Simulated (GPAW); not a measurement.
# Run report: C$_{2}$F$_{3}$O, atomisation calculation

System: C$_{2}$F$_{3}$O, multiplicity 2, SMILES F[C]1OC1(F)F.
Method: PBE/plane waves, UKS, scalar-relativistic datasets (GPAW 26.7.0).

The geometry comes from this level: GFN2-xTB.

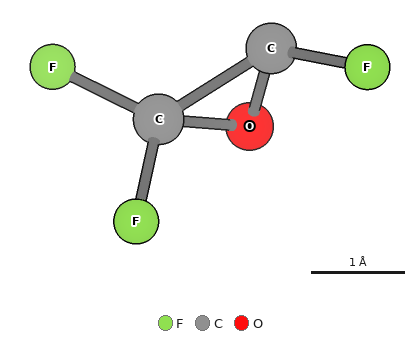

Fig. 1: The structure (ball-and-stick view, seen at a tilt).

## Input file (C2F3O.py)
```python
from ase import Atoms
from ase.io import read
from gpaw import GPAW, PW

atoms = read("C2F3O.xyz")
atoms.center(vacuum=4.5)
atoms.set_initial_magnetic_moments([0.166667, 0.166667, 0.166667, 0.166667, 0.166667, 0.166667])

calc = GPAW(mode=PW(400),
            xc="PBE",
            occupations={"name": "fermi-dirac", "width": 0.01, "fixmagmom": True},
            maxiter=100,
            symmetry="off",
            txt="-")
atoms.calc = calc

e = atoms.get_potential_energy()
e_mol = {"PBE": e}

e_atom = {}
for symbol in sorted(set(atoms.symbols)):
    atom = Atoms(symbol, cell=atoms.cell, pbc=atoms.pbc)
    atom.center()
    atom.calc = GPAW(mode={"name": "pw", "ecut": 400},
                     xc="PBE",
                     maxiter=150,
                     symmetry="off",
                     hund=True,
                     txt=f'{symbol}_atom.txt')
    e = atom.get_potential_energy()
    e_atom[symbol] = {"PBE": e}

atomisation = {xc: sum(e_atom[x][xc] for x in atoms.symbols) - e_mol[xc] for xc in e_mol}
for xc, de in atomisation.items():
    print(f'{xc:32} {de:9.3f} eV')
```

## File C2F3O.xyz
```
6

F      0.688630    -1.643320     0.870170
C      0.366820    -0.874270    -0.155890
O     -0.950660    -0.532170    -0.374750
C     -0.060670     0.506440    -0.143610
F      0.212090     1.321010    -1.151450
F     -0.256200     1.222310     0.955530
```

Machine: 1 thread of Arm Neoverse V1, 24 GiB of memory available, shared host.

Command:
```bash
python3 -u C2F3O.py | tee C2F3O.out
```

## Output
```
__  _  _
 | _ |_)|_||  |
 |__||  | ||/\| - 26.7.0

units:  Angstrom and eV
cores:  1
OpenMP: False

Versions:
  Python: 3.12.14
  ASE:    3.29.0
  Numpy:  2.5.5
  Scipy:  1.18.1
  Libxc:  7.0.0

        _gpaw.cpython-312-aarch64-linux-gnu.so

Input parameters:
  mode=PW(ecut=400.0),
  maxiter=100,
  occupations=Occupations(name='fermi-dirac', width=0.01, fixmagmom=True),
  symmetry=Symmetry(point_group=False, time_reversal=False),
  xc=XC(name='PBE')

Diagonalizing LCAO Hamiltonian
Converting LCAO to pw mode
        .-------------------------.
       /|                         |
      / |                         |
     /  |                         |
    /   |                         |
   /    |                         |
  /     |                         |
 *      |                         |
 |      |         F               |
 |      |                         |
 |      |         CF              |
 |      |      O  CF              |
 |      |                         |
 |      |                         |
 |      .-------------------------.
 |     /                         /
 |    /                         /
 |   /                         /
 |  /                         /
 | /                         /
 |/                         /
 *-------------------------*

Atoms  # Å, Bohr magnetons
|   | symbol |        x |        y |        z |    initial magnetic moments |
|---|--------|----------|----------|----------|-----------------------------|
| 0 |      F | 6.139290 | 4.500000 | 6.521620 | ( 0.0000,  0.0000,  0.1667) |
| 1 |      C | 5.817480 | 5.269050 | 5.495560 | ( 0.0000,  0.0000,  0.1667) |
| 2 |      O | 4.500000 | 5.611150 | 5.276700 | ( 0.0000,  0.0000,  0.1667) |
| 3 |      C | 5.389990 | 6.649760 | 5.507840 | ( 0.0000,  0.0000,  0.1667) |
| 4 |      F | 5.662750 | 7.464330 | 4.500000 | ( 0.0000,  0.0000,  0.1667) |
| 5 |      F | 5.194460 | 7.365630 | 6.606980 | ( 0.0000,  0.0000,  0.1667) |

Unit cell  # Å
| periodic |         x |         y |         z |   lengths |    angles |
|----------|-----------|-----------|-----------|-----------|-----------|
|       no | 10.639290 |  0.000000 |  0.000000 | 10.639290 | 90.000000 |
|       no |  0.000000 | 11.964330 |  0.000000 | 11.964330 | 90.000000 |
|       no |  0.000000 |  0.000000 | 11.106980 | 11.106980 | 90.000000 |

Number of symmetries: 1
Symmetry operations  # r_c * U_cc + t_c -> r_c
|   | kind |            matrix            |
|---|------|------------------------------|
| 0 |  E   |  1, 0, 0,  0, 1, 0,  0, 0, 1 |

BZ-sampling:
  Number of BZ points: 1
  Number of IBZ points: 1

  Monkhorst-Pack size: [1, 1, 1]
  Monkhorst-Pack shift: [0, 0, 0]

K-points  # in reciprocal-cell coordinates
|   |                                coordinates |     weight |
|---|--------------------------------------------|------------|
| 0 | (  0.00000000,   0.00000000,   0.00000000) | 1.00000000 |

Plane wave coefficients: 12843
Cutoff: 400.0 eV

Spin-components: 2 (collinear spins)
Bands:           24
Projectors:      30
Spin-degeneracy: 1
Datatype:        float64

  Storage: CPU
  Wave functions: 9_863_424 bytes (9_863_424 per core)
  Projectors: 6_164_640 bytes (6_164_640 per core)

Parallelization:
  kpt:    1
  domain: 1
  band:   1

Density:
  Valence electrons: 35.0
  Components: 2
  Grid points: [50 56 54]
  Charge: 0.0  # |e|

Potential:
  Grid points: [50 56 54]

species:
  F:
    name:    Fluorine
    Z:       9.0
    valence: 7
    core:    2
    charge:  0.0  # [|e|]
    file:    F.PBE.gz
    compensation charges:
      type: gauss
      rc: 0.20  # [Å]
      lmax: 2
    cutoffs:
      filter: 1.14  # [Å]
      core: 0.74  # [Å]
    projectors
    | kind |    occ | energy [eV] | rcut [Å] |
    |------|--------|-------------|----------|
    |   2s |  2.000 |     -29.898 |    0.635 |
    |   2p |  5.000 |     -11.110 |    0.635 |
    |    s |        |      -2.687 |    0.635 |
    |    p |        |      16.102 |    0.635 |
    |    d |        |       0.000 |    0.635 |

    Using partial waves for F as LCAO basis

  C:
    name:    Carbon
    Z:       6.0
    valence: 4
    core:    2
    charge:  0.0  # [|e|]
    file:    C.PBE.gz
    compensation charges:
      type: gauss
      rc: 0.20  # [Å]
      lmax: 2
    cutoffs:
      filter: 1.14  # [Å]
      core: 1.14  # [Å]
    projectors
    | kind |    occ | energy [eV] | rcut [Å] |
    |------|--------|-------------|----------|
    |   2s |  2.000 |     -13.751 |    0.635 |
    |   2p |  2.000 |      -5.284 |    0.635 |
    |    s |        |      13.461 |    0.635 |
    |    p |        |      21.927 |    0.635 |
    |    d |        |       0.000 |    0.635 |

    Using partial waves for C as LCAO basis

  O:
    name:    Oxygen
    Z:       8.0
    valence: 6
    core:    2
    charge:  0.0  # [|e|]
    file:    O.PBE.gz
    compensation charges:
      type: gauss
      rc: 0.21  # [Å]
      lmax: 2
    cutoffs:
      filter: 1.17  # [Å]
      core: 0.83  # [Å]
    projectors
    | kind |    occ | energy [eV] | rcut [Å] |
    |------|--------|-------------|----------|
    |   2s |  2.000 |     -23.961 |    0.688 |
    |   2p |  4.000 |      -9.029 |    0.598 |
    |    s |        |       3.251 |    0.688 |
    |    p |        |      18.182 |    0.598 |
    |    d |        |       0.000 |    0.619 |

    Using partial waves for O as LCAO basis

Reference energy: -12238.350888  # eV

eigensolver:
  PPCG
  Converge bands: occupied
  niter=2

density mixing:
  MSR1-Mixer
  Pratt-step length: 0.05
  Maximum mixing coefficient: 0.75
  Old densities: 10
  SVD Regularization: 0.005
  Good broyden scale: 1.0
  Trust region scale: 1.0
  Backstep threshold: 4.0
  History deletion threshold: 6.0
  Fourier metric: weight=20.0, sigma=0.015

occupation numbers:
  Fixed magnetic moment: 1.000
  Fermi-Dirac:
    width: 0.0100  # eV

poisson solver:
  ecut: 3200.0  # eV

xc functional:
  name: PBE with 2 nearest neighbor stencil

Initialization done in: 1.371 s

convergence criteria:
- Maximum [total energy] change in last 3 cyles: 0.0005 eV / valence electron
- Maximum integral of absolute [dens]ity change: 0.0001 electrons / valence electron
- Maximum integral of absolute [eigenst]ate change: 4e-08 eV^2 / valence electron
maximum number of iterations: 100

SCF iterations
|iter     |     time |      energy | eigst |  dens |  magmom |
|---------|----------|-------------|-------|-------|---------|
|iter:   1| 00:00:02 |  -28.884467 | +0.21 |       |  +0.9989|
|iter:   2| 00:00:04 |  -28.801330 | -1.78 | -0.91 |  +0.9990|
|iter:   3| 00:00:06 |  -28.486165 | -1.33 | -0.94 |  +0.9997|
|iter:   4| 00:00:08 |  -28.536097 | -2.12 | -1.47 |  +0.9999|
|iter:   5| 00:00:10 |  -28.535677 | -2.74 | -1.94 |  +1.0000|
|iter:   6| 00:00:12 |  -28.538460c| -3.42 | -2.16 |  +1.0000|
|iter:   7| 00:00:14 |  -28.539036c| -4.38 | -2.70 |  +1.0000|
|iter:   8| 00:00:16 |  -28.539118c| -5.28 | -3.10 |  +1.0000|
|iter:   9| 00:00:18 |  -28.539133c| -5.88 | -3.49 |  +1.0000|
|iter:  10| 00:00:20 |  -28.539134c| -6.74 | -3.93 |  +1.0000|
|iter:  11| 00:00:22 |  -28.539134c| -7.44c| -4.32c|  +1.0000|

Converged in 11 steps
SCF loop duration: 20.429 s (1.857 s/step)
Energy contributions relative to reference atoms: (reference = -12238.350888)

Energy contributions:
  Kinetic:          11.438972
  Coulomb:          -6.461969
  Zero:              0.583306
  External:          0.000000
  Xc:              -34.099442
  Entropy:          -0.000000
  Spinorbit:         0.000000
  ----------------------------
  Free energy:     -28.539135
  Extrapolated:    -28.539134

dipole moment: (0.053366, -0.005688, 0.005224)  # |e|*Ang

Total magnetic moment: (0.000000, 0.000000, 1.000002)

Local magnetic moments
|        x |        y |         z |
|----------|----------|-----------|
| 0.000000 | 0.000000 |  0.083435 |  # F    0
| 0.000000 | 0.000000 |  0.259760 |  # C    1
| 0.000000 | 0.000000 |  0.087313 |  # O    2
| 0.000000 | 0.000000 |  0.027971 |  # C    3
| 0.000000 | 0.000000 | -0.001604 |  # F    4
| 0.000000 | 0.000000 |  0.011921 |  # F    5

Fermi levels: -0.495, -7.941
Eigenvalues  # (at kpt = [0.000, 0.000, 0.000])
| band index |      eig [eV] | occ [0-1] |      eig [eV] | occ [0-1] |
|------------|---------------|-----------|---------------|-----------|
|          0 |       -33.267 |     1.000 |       -33.229 |     1.000 |
|        ... |               |           |               |           |
|         10 |       -12.368 |     1.000 |       -11.831 |     1.000 |
|         11 |       -11.562 |     1.000 |       -11.514 |     1.000 |
|         12 |       -10.963 |     1.000 |       -10.906 |     1.000 |
|         13 |       -10.771 |     1.000 |       -10.609 |     1.000 |
|         14 |       -10.397 |     1.000 |       -10.367 |     1.000 |
|         15 |        -9.413 |     1.000 |        -9.135 |     1.000 |
|         16 |        -8.333 |     1.000 |        -8.079 |     1.000 |
|         17 |        -5.819 |     1.000 |        -3.842 |     0.000 |
|         18 |        -0.357 |     0.000 |        -0.270 |     0.000 |
|         19 |         0.547 |     0.000 |         0.639 |     0.000 |
|         20 |         0.703 |     0.000 |         0.755 |     0.000 |
|         21 |         0.762 |     0.000 |         0.886 |     0.000 |
|         22 |         0.920 |     0.000 |         1.095 |     0.000 |
|         23 |         1.076 |     0.000 |         1.170 |     0.000 |

Gap: 3.486 eV
Transition (v -> c):
  (s=1, k=0, n=17, [0.00, 0.00, 0.00]) -> (s=0, k=0, n=18, [0.00, 0.00, 0.00])
No difference between direct/indirect transitions
vacuum-level: 0.373  # V
PBE                                 27.081 eV
```

## Key numbers

| quantity | value |
| --- | --- |
| outcome | converged |
| energy relative to the program's reference atoms | −28.5391 eV |
| atomisation energy | 27.081 eV |
| dipole moment | 0.26 D |
| wall time | 43 s |
| peak memory | 0.93 GiB |
